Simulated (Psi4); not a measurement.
## Single-point calculation, with input and output: C$_{3}$H$_{8}$O$_{2}$

- system: C$_{3}$H$_{8}$O$_{2}$, SMILES COCCO
- method: B3LYP/def2-SVP, RKS (Psi4 1.11)

The geometry comes from this level: PBE0-D4/def2-TZVP.

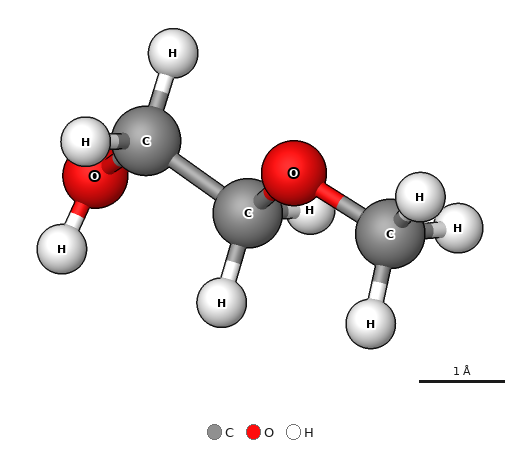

Fig. 1: The structure as given in the input (ball-and-stick view, seen at a tilt). Bond lengths as drawn: C–C 1.51 Å, C–H 1.09 to 1.10 Å, C–O 1.40 to 1.41 Å and H–O 0.96 Å.

**The input (c3h8o2.inp)**
```
memory 1600 MB

molecule {
  C      2.83496713     2.11951682     1.83454612
  O      0.30670255     1.60267673     1.25099869
  C      0.04535343    -0.39438584    -0.46430571
  C     -2.73991391    -0.76326038    -1.00665711
  O     -3.15244112    -2.73953596    -2.74482720
  H      2.85953357     3.68742259     3.17058249
  H      3.76527930     0.47923455     2.70533192
  H      3.91230000     2.65846671     0.14324124
  H      0.85283340    -2.14748477     0.32843440
  H      1.05597896     0.00264562    -2.23781368
  H     -3.75412992    -1.07185266     0.77573257
  H     -3.50487504     0.94807560    -1.86761633
  H     -2.69815096    -4.30838659    -1.95340990
  units bohr
  symmetry c1
  no_reorient
  no_com
}

set {
  basis def2-SVP
  reference rks
  puream true
  e_convergence 1e-09
  d_convergence 1e-08
  scf_type pk
  dft_radial_points 99
  dft_spherical_points 590
}

E, wfn = energy('b3lyp', return_wfn=True)
oeprop(wfn, 'DIPOLE', 'LOWDIN_CHARGES', 'WIBERG_LOWDIN_INDICES')
print_variables()
```

Machine: 1 thread of Intel Xeon (Granite Rapids), 16 GiB of memory available, shared host.

Launch command:
```bash
psi4 c3h8o2.inp c3h8o2.out -n 1
```

**Log**
```
Psi4 1.11 release

   => Loading Basis Set <=

    Name: DEF2-SVP
    Role: ORBITAL
    Keyword: BASIS

         ---------------------------------------------------------
                                   SCF
                              RKS Reference
                        1 Threads,   1525 MiB Core
         ---------------------------------------------------------

  ==> Geometry <==

    Molecular point group: c1
    Full point group: C1

    Geometry (in Bohr), charge = 0, multiplicity = 1:

       Center              X                  Y                   Z               Mass
    ------------   -----------------  -----------------  -----------------  -----------------
         C            2.834967130000     2.119516820000     1.834546120000    12.000000000000
         O            0.306702550000     1.602676730000     1.250998690000    15.994914619570
         C            0.045353430000    -0.394385840000    -0.464305710000    12.000000000000
         C           -2.739913910000    -0.763260380000    -1.006657110000    12.000000000000
         O           -3.152441120000    -2.739535960000    -2.744827200000    15.994914619570
         H            2.859533570000     3.687422590000     3.170582490000     1.007825032230
         H            3.765279300000     0.479234550000     2.705331920000     1.007825032230
         H            3.912300000000     2.658466710000     0.143241240000     1.007825032230
         H            0.852833400000    -2.147484770000     0.328434400000     1.007825032230
         H            1.055978960000     0.002645620000    -2.237813680000     1.007825032230
         H           -3.754129920000    -1.071852660000     0.775732570000     1.007825032230
         H           -3.504875040000     0.948075600000    -1.867616330000     1.007825032230
         H           -2.698150960000    -4.308386590000    -1.953409900000     1.007825032230

  Running in c1 symmetry.

  Rotational constants: A =      0.69601  B =      0.07034  C =      0.06670 [cm^-1]
  Rotational constants: A =  20865.78077  B =   2108.72952  C =   1999.61146 [MHz]
  Nuclear repulsion =  189.566255744903600

  Charge       = 0
  Multiplicity = 1
  Electrons    = 42
  Nalpha       = 21
  Nbeta        = 21

  ==> Algorithm <==

  SCF Algorithm Type is PK.
  DIIS enabled.
  MOM disabled.
  Fractional occupation disabled.
  Guess Type is SAD.
  Energy threshold   = 1.00e-09
  Density threshold  = 1.00e-08
  Integral threshold = 1.00e-12

  ==> Primary Basis <==

  Basis Set: DEF2-SVP
    Blend: DEF2-SVP
    Number of shells: 54
    Number of basis functions: 110
    Number of Cartesian functions: 115
    Spherical Harmonics?: true
    Max angular momentum: 2

  ==> DFT Potential <==

   => LibXC <=

    Version 7.1.2

   => Composite Functional: B3LYP <=

    B3LYP Hyb-GGA Exchange-Correlation Functional

    Deriv               =              1
    GGA                 =           TRUE
    Meta                =          FALSE

    Exchange Hybrid     =           TRUE
    MP2 Hybrid          =          FALSE

   => Exchange Functionals <=

    0.0800   Slater exchange
    0.7200         Becke 88

   => Exact (HF) Exchange <=

    0.2000               HF

   => Correlation Functionals <=

    0.1900   Vosko, Wilk & Nusair (VWN5_RPA)
    0.8100   Lee, Yang & Parr

   => LibXC Density Thresholds  <==

    XC_HYB_GGA_XC_B3LYP:  1.00E-15

   => Molecular Quadrature <=

    Radial Scheme          =       TREUTLER
    Pruning Scheme         =           NONE
    Nuclear Scheme         =       TREUTLER

    Blocking Scheme        =         OCTREE
    BS radius alpha        =              1
    Pruning alpha          =              1
    Radial Points          =             99
    Spherical Points       =            590
    Total Points           =         711490
    Total Blocks           =           5025
    Max Points             =            256
    Max Functions          =            108
    Weights Tolerance      =       1.00E-15

  ==> Integral Setup <==

  Using in-core PK algorithm.
   Calculation information:
      Number of atoms:                  13
      Number of AO shells:              54
      Number of primitives:            100
      Number of atomic orbitals:       115
      Number of basis functions:       110

      Integral cutoff                 1.00e-12
      Number of threads:                 1

  Performing in-core PK
  Using 37277130 doubles for integral storage.
  We computed 969525 shell quartets total.
  Whereas there are 1103355 unique shell quartets.

  ==> DiskJK: Disk-Based J/K Matrices <==

    J tasked:                  Yes
    K tasked:                  Yes
    wK tasked:                  No
    Memory [MiB]:             1117
    Schwarz Cutoff:          1E-12

  Cached 1.6% of DFT collocation blocks in 0.026 [GiB].

  Minimum eigenvalue in the overlap matrix is 2.9633192357E-03.
  Reciprocal condition number of the overlap matrix is 4.9981002506E-04.
    Using symmetric orthogonalization.

  ==> Pre-Iterations <==

  SCF Guess: Superposition of Atomic Densities via on-the-fly atomic UHF (no occupation information).

   -------------------------
    Irrep   Nso     Nmo
   -------------------------
     A        110     110
   -------------------------
    Total     110     110
   -------------------------

  ==> Iterations <==

                        Total Energy        Delta E     RMS |[F,P]|

   @RKS iter SAD:  -268.79325827653952   -2.68793e+02   0.00000e+00
   @RKS iter   1:  -269.02630457247574   -2.33046e-01   7.33865e-03 ADIIS/DIIS
   @RKS iter   2:  -268.90320396342054    1.23101e-01   8.94181e-03 ADIIS/DIIS
   @RKS iter   3:  -269.34583375345977   -4.42630e-01   9.84905e-04 ADIIS/DIIS
   @RKS iter   4:  -269.34968732773456   -3.85357e-03   3.98687e-04 ADIIS/DIIS
   @RKS iter   5:  -269.35042784325566   -7.40516e-04   5.57680e-05 DIIS
   @RKS iter   6:  -269.35043688918580   -9.04593e-06   3.20718e-05 DIIS
   @RKS iter   7:  -269.35044189731246   -5.00813e-06   4.17377e-06 DIIS
   @RKS iter   8:  -269.35044195909023   -6.17778e-08   1.97615e-06 DIIS
   @RKS iter   9:  -269.35044198139565   -2.23054e-08   2.34259e-07 DIIS
   @RKS iter  10:  -269.35044198169408   -2.98428e-10   2.74586e-08 DIIS
   @RKS iter  11:  -269.35044198169902   -4.94538e-12   5.27497e-09 DIIS
  Energy and wave function converged.

  ==> Post-Iterations <==

   Electrons on quadrature grid:
      Ntotal   =   41.9999983521 ; deviation = -1.648e-06

    Orbital Energies [Eh]
    ---------------------

    Doubly Occupied:

       1A    -19.135275     2A    -19.128321     3A    -10.231478
       4A    -10.228851     5A    -10.226142     6A     -1.033577
       7A     -1.008186     8A     -0.749759     9A     -0.664326
      10A     -0.610730    11A     -0.519182    12A     -0.495316
      13A     -0.482577    14A     -0.455137    15A     -0.429565
      16A     -0.399855    17A     -0.381362    18A     -0.330330
      19A     -0.321886    20A     -0.273525    21A     -0.262350

    Virtual:

      22A      0.047180    23A      0.060286    24A      0.100871
      25A      0.105567    26A      0.113074    27A      0.130453
      28A      0.144042    29A      0.161298    30A      0.170308
      31A      0.215081    32A      0.242555    33A      0.272883
      34A      0.416381    35A      0.442477    36A      0.458612
      37A      0.467736    38A      0.494955    39A      0.502448
      40A      0.579224    41A      0.589607    42A      0.622981
      43A      0.628267    44A      0.646432    45A      0.652697
      46A      0.657076    47A      0.670706    48A      0.677048
      49A      0.683832    50A      0.692869    51A      0.700372
      52A      0.778007    53A      0.890020    54A      0.986352
      55A      1.009228    56A      1.015905    57A      1.096207
      58A      1.149370    59A      1.211500    60A      1.261071
      61A      1.275965    62A      1.331955    63A      1.374080
      64A      1.394828    65A      1.450775    66A      1.519402
      67A      1.545423    68A      1.570639    69A      1.578698
      70A      1.677972    71A      1.686322    72A      1.730388
      73A      1.771441    74A      1.793085    75A      1.817540
      76A      1.820913    77A      1.839266    78A      1.873210
      79A      1.883926    80A      1.902285    81A      1.908117
      82A      1.979952    83A      1.989155    84A      2.045969
      85A      2.169442    86A      2.199762    87A      2.220878
      88A      2.316035    89A      2.349822    90A      2.369311
      91A      2.388534    92A      2.445619    93A      2.492988
      94A      2.655892    95A      2.665530    96A      2.770253
      97A      2.806416    98A      2.837249    99A      2.855213
     100A      2.884812   101A      2.958477   102A      3.011585
     103A      3.058553   104A      3.104290   105A      3.132103
     106A      3.186099   107A      3.282170   108A      3.379226
     109A      3.520851   110A      3.765392

    Final Occupation by Irrep:
              A
    DOCC [    21 ]
    NA   [    21 ]
    NB   [    21 ]

  @RKS Final Energy:  -269.35044198169902

   => Energetics <=

    Nuclear Repulsion Energy =            189.5662557449036001
    One-Electron Energy =                -741.8997248576272341
    Two-Electron Energy =                 312.4952153083496000
    DFT Exchange-Correlation Energy =     -29.5121881773250117
    Empirical Dispersion Energy =           0.0000000000000000
    VV10 Nonlocal Energy =                  0.0000000000000000
    Total Energy =                       -269.3504419816990207

Computation Completed

Properties will be evaluated at   0.000000,   0.000000,   0.000000 [a0]

Properties computed using the SCF density matrix

 Multipole Moments:

 ------------------------------------------------------------------------------------
     Multipole            Electronic (a.u.)      Nuclear  (a.u.)        Total (a.u.)
 ------------------------------------------------------------------------------------

 L = 1.  Multiply by 2.5417464519 to convert [e a0] to [Debye]
 Dipole X            :         20.0379659          -19.4346994            0.6032665
 Dipole Y            :          2.7584360           -3.0755292           -0.3170932
 Dipole Z            :          9.1021428           -8.7046456            0.3974972
 Magnitude           :                                                    0.7889757

 ------------------------------------------------------------------------------------

	total time  =         22 seconds =       0.37 minutes

Properties will be evaluated at   0.000000,   0.000000,   0.000000 [a0]
OEProp: No title given, name of density matrix used for the following properties is 'SCF density'

 Multipole Moments:

 ------------------------------------------------------------------------------------
     Multipole            Electronic (a.u.)      Nuclear  (a.u.)        Total (a.u.)
 ------------------------------------------------------------------------------------

 L = 1.  Multiply by 2.5417464519 to convert [e a0] to [Debye]
 Dipole X            :         20.0379659          -19.4346994            0.6032665
 Dipole Y            :          2.7584360           -3.0755292           -0.3170932
 Dipole Z            :          9.1021428           -8.7046456            0.3974972
 Magnitude           :                                                    0.7889757

 ------------------------------------------------------------------------------------
  Lowdin Charges: (a.u.)
   Center  Symbol    Alpha    Beta     Spin     Total
       1     C     2.96393  2.96393  0.00000  0.07214
       2     O     4.08604  4.08604  0.00000 -0.17207
       3     C     2.97245  2.97245  0.00000  0.05510
       4     C     2.96650  2.96650  0.00000  0.06700
       5     O     4.06791  4.06791  0.00000 -0.13582
       6     H     0.49029  0.49029  0.00000  0.01942
       7     H     0.49919  0.49919  0.00000  0.00161
       8     H     0.49854  0.49854  0.00000  0.00291
       9     H     0.50357  0.50357  0.00000 -0.00713
      10     H     0.49885  0.49885  0.00000  0.00229
      11     H     0.49800  0.49800  0.00000  0.00400
      12     H     0.48977  0.48977  0.00000  0.02045
      13     H     0.46495  0.46495  0.00000  0.07010

  Total alpha = 21.00000, Total beta = 21.00000, Total charge = -0.00000

  Wiberg Bond Indices using Orthogonal Lowdin Orbitals:

  Irrep: 1 Size: 13 x 13

                 1                   2                   3                   4                   5

    1     0.00000000000000     1.16715944797890     0.07202643213863     0.01308880353964     0.00262709497495
    2     1.16715944797890     0.00000000000000     1.15545117570713     0.06017573042318     0.01363100202679
    3     0.07202643213863     1.15545117570713     0.00000000000000     1.04740863806803     0.08107910908012
    4     0.01308880353964     0.06017573042318     1.04740863806803     0.00000000000000     1.18259408480168
    5     0.00262709497495     0.01363100202679     0.08107910908012     1.18259408480168     0.00000000000000
    6     0.96976652620488     0.03613644363435     0.01214504370361     0.00136209135859     0.00056065413498
    7     0.96118636122361     0.04976758753927     0.01089240916303     0.00098068812958     0.00012964044031
    8     0.96122315945336     0.04953918916204     0.01101430748107     0.00091391178214     0.00013376063264
    9     0.01089124476814     0.04864165678172     0.93311980403685     0.04249179711756     0.00728554152930
   10     0.01134417577821     0.04731138284401     0.93451334528751     0.04231619398027     0.00856871657485
   11     0.00089241113181     0.00817856785350     0.04396487107395     0.94225739939507     0.04489926205376
   12     0.00076052224957     0.00715494912658     0.04312600386320     0.94178914114424     0.03574814383460
   13     0.00023100929760     0.00202341820436     0.00760150975767     0.05764605260267     1.13948970587732

                 6                   7                   8                   9                  10

    1     0.96976652620488     0.96118636122361     0.96122315945336     0.01089124476814     0.01134417577821
    2     0.03613644363435     0.04976758753927     0.04953918916204     0.04864165678172     0.04731138284401
    3     0.01214504370361     0.01089240916303     0.01101430748107     0.93311980403685     0.93451334528751
    4     0.00136209135859     0.00098068812958     0.00091391178214     0.04249179711756     0.04231619398027
    5     0.00056065413498     0.00012964044031     0.00013376063264     0.00728554152930     0.00856871657485
    6     0.00000000000000     0.03286478584764     0.03288078649784     0.00070566757981     0.00073752489544
    7     0.03286478584764     0.00000000000000     0.03140573928313     0.00698428668134     0.00103561699322
    8     0.03288078649784     0.03140573928313     0.00000000000000     0.00103296478856     0.00696683860117
    9     0.00070566757981     0.00698428668134     0.00103296478856     0.00000000000000     0.03184434125987
   10     0.00073752489544     0.00103561699322     0.00696683860117     0.03184434125987     0.00000000000000
   11     0.00005544762479     0.00003557029670     0.00039042455999     0.00468709071969     0.01448720142931
   12     0.00004704462428     0.00035084782279     0.00003835083819     0.01399880422075     0.00482496390998
   13     0.00003987881136     0.00003921164869     0.00001355861818     0.00351052584751     0.00052786662241

                11                  12                  13

    1     0.00089241113181     0.00076052224957     0.00023100929760
    2     0.00817856785350     0.00715494912658     0.00202341820436
    3     0.04396487107395     0.04312600386320     0.00760150975767
    4     0.94225739939507     0.94178914114424     0.05764605260267
    5     0.04489926205376     0.03574814383460     1.13948970587732
    6     0.00005544762479     0.00004704462428     0.00003987881136
    7     0.00003557029670     0.00035084782279     0.00003921164869
    8     0.00039042455999     0.00003835083819     0.00001355861818
    9     0.00468709071969     0.01399880422075     0.00351052584751
   10     0.01448720142931     0.00482496390998     0.00052786662241
   11     0.00000000000000     0.03395562682632     0.00627703403433
   12     0.03395562682632     0.00000000000000     0.01273189114544
   13     0.00627703403433     0.01273189114544     0.00000000000000

  Atomic Valences:

 #  #
 Irrep: 1
      1:    4.171197188739290
      2:    2.645170551281811
      3:    4.352342649360804
      4:    4.333024532342648
      5:    2.516746715961292
      6:    1.087301894917563
      7:    1.095672745069314
      8:    1.095552991698292
      9:    1.105193725331092
     10:    1.104478168176242
     11:    1.100080906999209
     12:    1.094526289605929
     13:    1.230131662467515

  Variable Map:
  ----------------------------------------------------------------------------
  "CURRENT ENERGY"              =>    -269.350441981699
  "CURRENT REFERENCE ENERGY"    =>    -269.350441981699
  "DD SOLVATION ENERGY"         =>       0.000000000000
  "DFT FUNCTIONAL TOTAL ENERGY" =>    -269.350441981699
  "DFT TOTAL ENERGY"            =>    -269.350441981699
  "DFT VV10 ENERGY"             =>       0.000000000000
  "DFT XC ENERGY"               =>     -29.512188177325
  "GRID ELECTRONS ALPHA"        =>      20.999999176042
  "GRID ELECTRONS BETA"         =>      20.999999176042
  "GRID ELECTRONS TOTAL"        =>      41.999998352083
  "NUCLEAR REPULSION ENERGY"    =>     189.566255744904
  "ONE-ELECTRON ENERGY"         =>    -741.899724857627
  "PCM POLARIZATION ENERGY"     =>       0.000000000000
  "PE ENERGY"                   =>       0.000000000000
  "SCF ITERATION ENERGY"        =>    -269.350441981699
  "SCF ITERATIONS"              =>      11.000000000000
  "SCF TOTAL ENERGY"            =>    -269.350441981699
  "TWO-ELECTRON ENERGY"         =>     312.495215308350
  "XC GRID RADIAL POINTS"       =>      99.000000000000
  "XC GRID SPHERICAL POINTS"    =>     590.000000000000
  "XC GRID TOTAL POINTS"        =>  711490.000000000000

  Array Variable Map:
  ----------------------------------------------------------------------------
  "CURRENT DIPOLE"              =>       0.603266514394 ... 0.397497194224 1 by 3
  "DIPOLE"                      =>       0.603266514394 ... 0.397497194224 1 by 3
  "SCF DIPOLE"                  =>       0.603266514394 ... 0.397497194224 1 by 3
  "SCF TOTAL ENERGIES"          =>    -268.793258276540 ... -269.350441981699 1 by 12

    Psi4 run time: 0:00:21.85
```

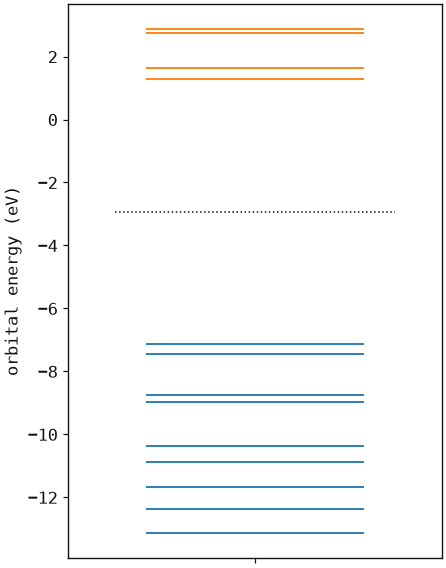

Fig. 2: Orbital energies near the frontier; the dotted line parts filled from empty levels, and levels within 0.02 eV of each other stand side by side. Highest filled −7.14 eV, lowest empty 1.28 eV, 8.42 eV apart.

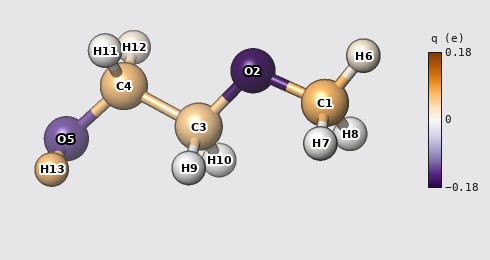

Fig. 3: Löwdin charges, as the colour of each atom (ball-and-stick view, seen at a tilt; atoms are numbered from 1 in the order of the input). By element: C +0.06 to +0.07, O −0.17 to −0.14 and H −0.01 to +0.07 e.

**Summary**

| quantity | value |
| --- | --- |
| outcome | converged |
| total energy | −269.350442 hartree |
| basis functions | 110 |
| HOMO | −7.14 eV |
| LUMO | 1.28 eV |
| dipole moment | 2.01 D |
| wall time | 23 s |
| peak memory | 0.57 GiB |
